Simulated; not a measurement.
## Electronic structure of CH5Cl2OSi···H3Si in real space

```tsv
atom	x (Å)	y (Å)	z (Å)
Si	-0.8098	0.2842	-0.4477
Si	1.1239	-1.4140	0.6500
Cl	-1.2346	-1.2989	-1.6882
Cl	-2.5110	1.4816	-0.8744
C	0.5438	1.4762	-0.8691
H	-0.6298	-0.6371	1.3784
O	-1.3748	0.1324	1.2574
H	1.8261	-1.4618	-0.6670
H	2.1409	-0.9214	1.6343
H	0.8384	-2.8399	1.0083
H	1.4910	0.9719	-1.0537
H	0.2513	2.0634	-1.7423
H	0.6663	2.1578	-0.0223
H	-2.3217	0.0056	1.4363
```

A transition-state structure; geometry: PBE0-D4/def2-TZVP.

Theory: RKS PBE0-D4/def2-TZVPP.

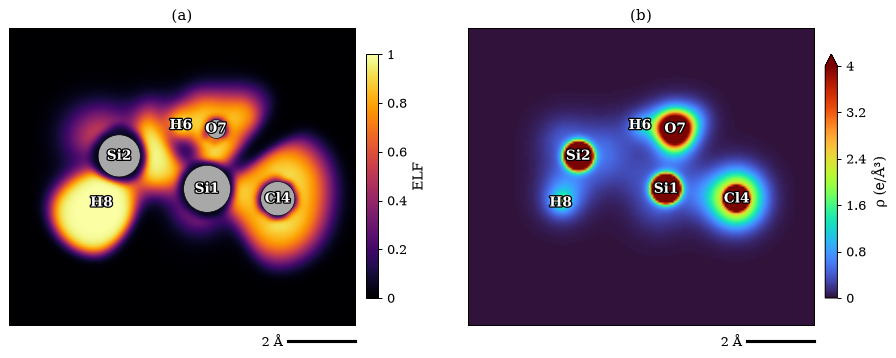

Figure 1. (a) ELF; (b) electron density on the plane of atoms Cl4, Si1 and O7. Grey discs cover the atomic cores in the ELF map.

**What does the map show?**

Atoms in the plane: Si, Cl, H and O. Si2···H6 (2.05 Å): the density falls to about 0.36 e/Å³ on the way; the ELF peaks at about 0.95 between the atoms. Si–O (1.80 Å): ρ at the midpoint is about 0.84 e/Å³; the ELF peaks at about 0.90 between the atoms: a polar covalent bond. Si–Cl (2.12 Å): ρ at the midpoint is about 0.82 e/Å³; the ELF peaks at about 0.90 between the atoms (a polar covalent bond). The ELF also peaks beside Cl4, away from the bonds: lone-pair regions.

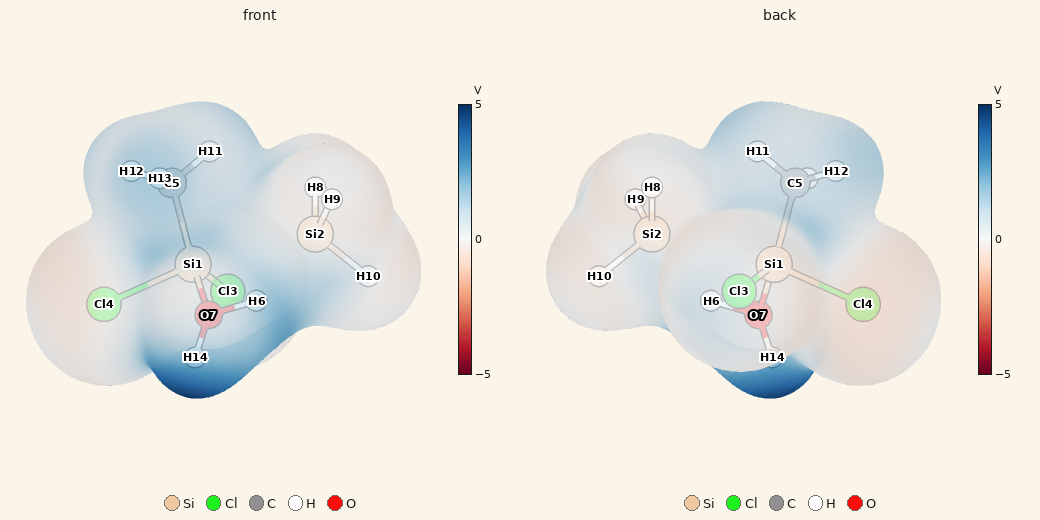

Figure 2. The molecular electrostatic potential painted on the density surface at 0.004 e/bohr³, seen from the front and from behind; the colour scale runs from red (negative) to blue (positive).

**Describe the electrostatic potential map.**

The most negative region (about −0.6 V) lies over Cl4, the most positive (about +4.6 V) over H14. Cl3 shows a σ-hole: about +0.5 V at the tip opposite its bond, against about −0.1 V on its flanks.

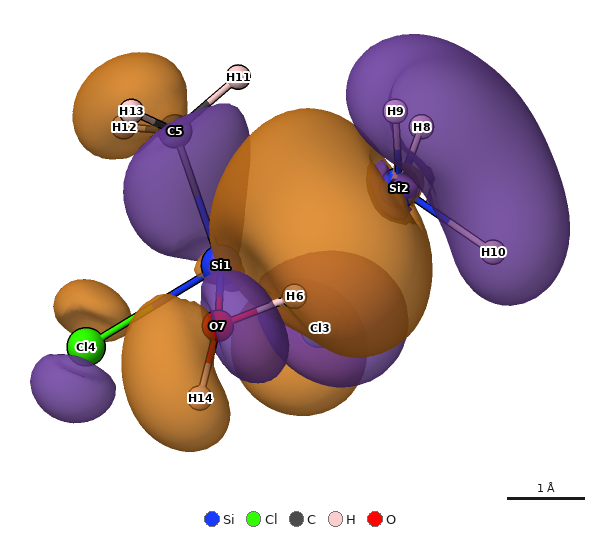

Figure 3. One frontier orbital at ±0.06 Å⁻³ᐟ² (orange and purple are the two phases), seen at a tilt.

**Which orbital is it: HOMO or LUMO?**

The HOMO, at −6.63 eV. Its weight (Hirshfeld) is mainly on Si2 (about 40 %), Si1 (about 15 %), O7 (about 10 %), H6 (about 10 %) and Cl3 (about 5 %).

The PBE0-D4/def2-TZVPP run behind this (14 atoms in its input) took 4.9 s of wall time on one NVIDIA H100 GPU, with 4 threads of AMD EPYC 7R13. Launch command: `dft run in.yaml --threads 4 --pin off --events-out ev --progress --plain --max-ram 66560MiB --backend cuda --devices 0, --max-vram 37GiB`. The host and GPU were shared, and the program was a development build.
